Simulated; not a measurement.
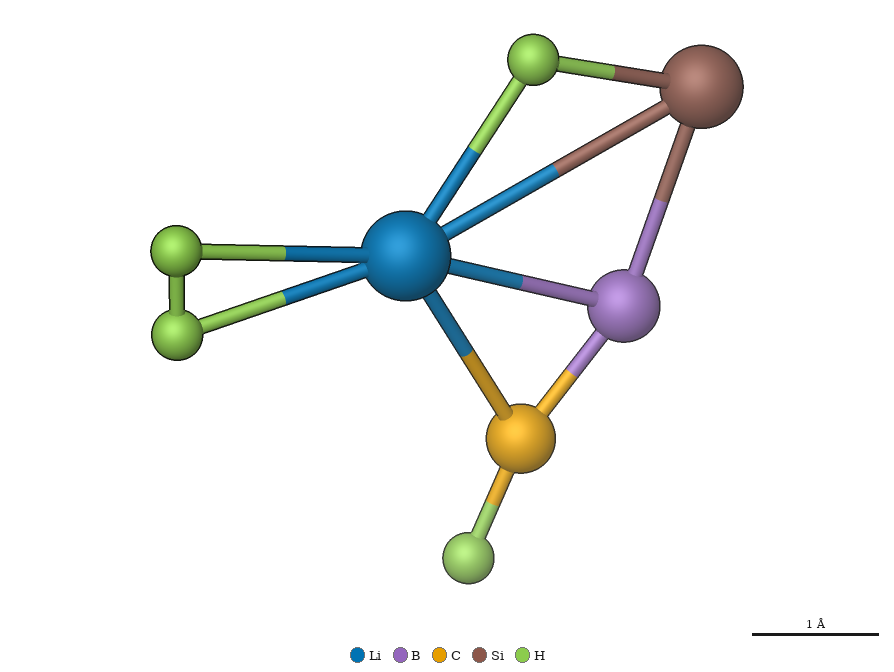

Every bond is drawn as one stick, whatever its order.

> Give the formula.

CH4BLiSi, 8 atoms: 1 carbon, 4 hydrogen, 1 boron, 1 lithium and 1 silicon.

> Count the bonded pairs by element.

3 Li–H, 1 B–Li, 1 C–H, 1 C–B, 1 Si–H, 1 Li–Si, 1 C–Li, 1 H–H, 1 B–Si. Sticks follow a distance rule.

The parts below concern this one geometry. Atoms keep their numbers from picture to picture. The geometry was computed by an optimisation with PBE0-D4/def2-TZVP. No frequency run is at hand to confirm it as a minimum.

Shape

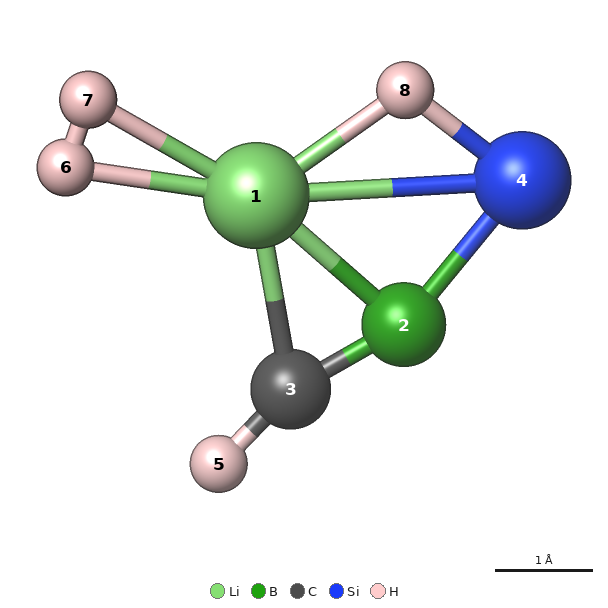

The atoms are numbered. No frequency run is at hand to confirm it as a minimum.

> What is the geometry at C3?

C3 has 3 neighbours (Li1 at 2.11, B2 at 1.34, H5 at 1.07 Å); the arrangement is T-shaped.

> Which bond is the longest?

Li1–Si4, 2.778 Å.

> What is the dihedral angle C3–B2–Si4–Li1?

0° in size, that is syn (eclipsed).

Electronic properties

No frequency run is at hand to confirm it as a minimum. Method: RKS B3LYP-D4/def2-TZVPP.

> Estimate the dispersion correction.

−20.7 kJ/mol.

Dipole moment

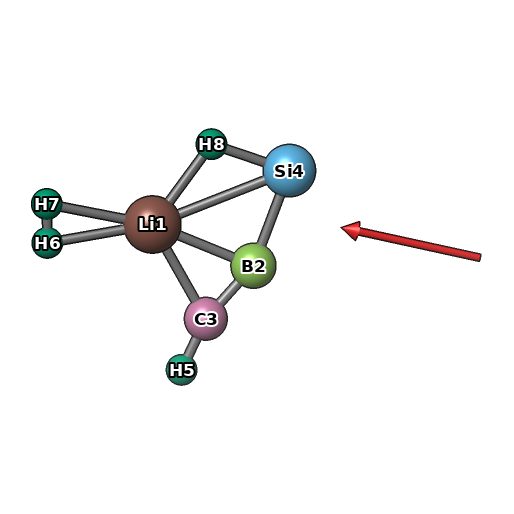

The arrow beside the molecule shows the direction of the dipole moment, from the negative to the positive end (its length means nothing). No frequency run is at hand to confirm it as a minimum. Level of theory: RKS PBE0-D4/def2-TZVP.

> How large is the dipole moment?

4.91 D; it points from the side of Si4 to the side of H7 (the outermost atoms at the two ends).

Charges

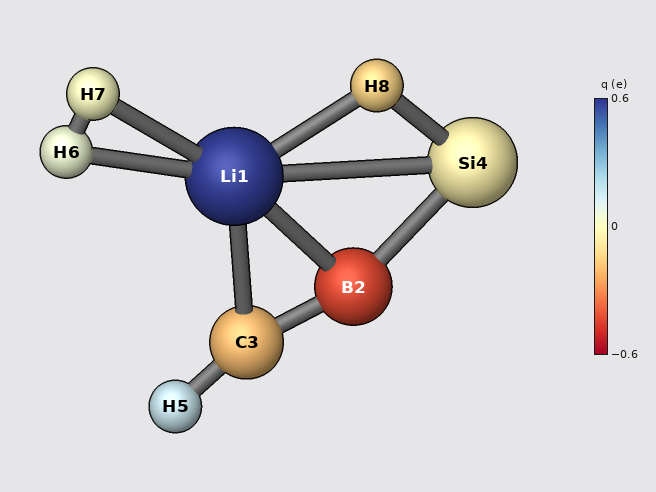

Atoms are coloured by their Mulliken charges. No frequency run is at hand to confirm it as a minimum. Properties computed with RKS PBE0-D4/def2-TZVP.

> Which atom carries the highest charge (most positive or least negative)?

Li1 (0.58 e).

> And the lowest?

B2 (−0.43 e).

List the Mulliken charges.

```json
{"atom": "Li1", "value (e)": "0.58"}
{"atom": "B2", "value (e)": "−0.43"}
{"atom": "C3", "value (e)": "−0.19"}
{"atom": "Si4", "value (e)": "−0.05"}
{"atom": "H5", "value (e)": "0.16"}
{"atom": "H6", "value (e)": "0.05"}
{"atom": "H7", "value (e)": "0.01"}
{"atom": "H8", "value (e)": "−0.14"}
```

Mulliken values depend strongly on the basis set and can even reverse the polarity of a bond.

Wall times with 8 atoms in the input: B3LYP-D4/def2-TZVPP, 2.9 s; PBE0-D4/def2-TZVP, 38 s. They ran on 2 threads of Arm Neoverse V1. Launch command: `dft run in.yaml --threads 2 --pin off --events-out ev --progress --plain --max-ram 4352MiB`. Each time covers all that its run computed. The hosts were shared with other jobs. The program was a development build.
